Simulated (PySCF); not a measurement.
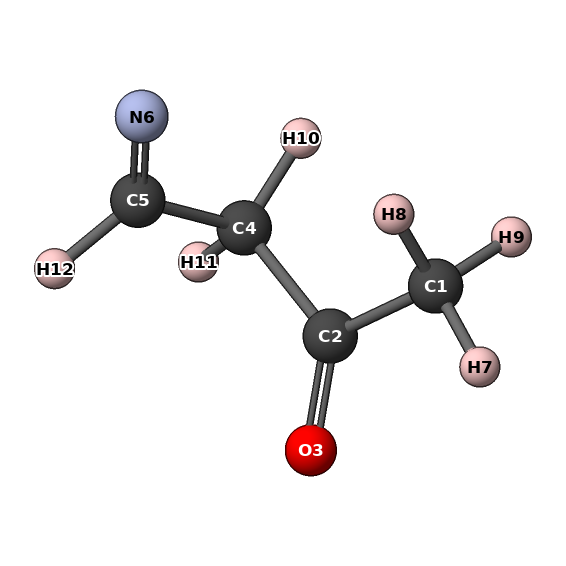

The questions are on Mulliken spin populations. The species is neutral and a spin doublet. The computed structure is the end point of a GFN2-xTB optimisation. No frequency run is at hand to confirm it as a minimum. Method: UKS B3LYP, pcH-1 on C H N O, non-relativistic (PySCF 2.14.0).

> Which atom carries the largest spin population?

N6 (0.93 e).

> Which atom has the lowest spin population?

C5 (−0.17 e); a negative value comes from spin polarisation.

List the Mulliken spin populations.

```json
{"atom": "C1", "value (e)": "0.00"}
{"atom": "C2", "value (e)": "−0.01"}
{"atom": "O3", "value (e)": "0.02"}
{"atom": "C4", "value (e)": "0.11"}
{"atom": "C5", "value (e)": "−0.17"}
{"atom": "N6", "value (e)": "0.93"}
{"atom": "H7", "value (e)": "0.00"}
{"atom": "H8", "value (e)": "0.00"}
{"atom": "H9", "value (e)": "0.00"}
{"atom": "H10", "value (e)": "0.00"}
{"atom": "H11", "value (e)": "0.00"}
{"atom": "H12", "value (e)": "0.12"}
```

Mulliken values depend strongly on the basis set.

Timing: the PySCF run behind this (12 atoms in its input) needed 32 s (wall time) on one thread of Arm Neoverse V1, with a peak memory of 0.83 GiB. The host was shared, so the time is rough.
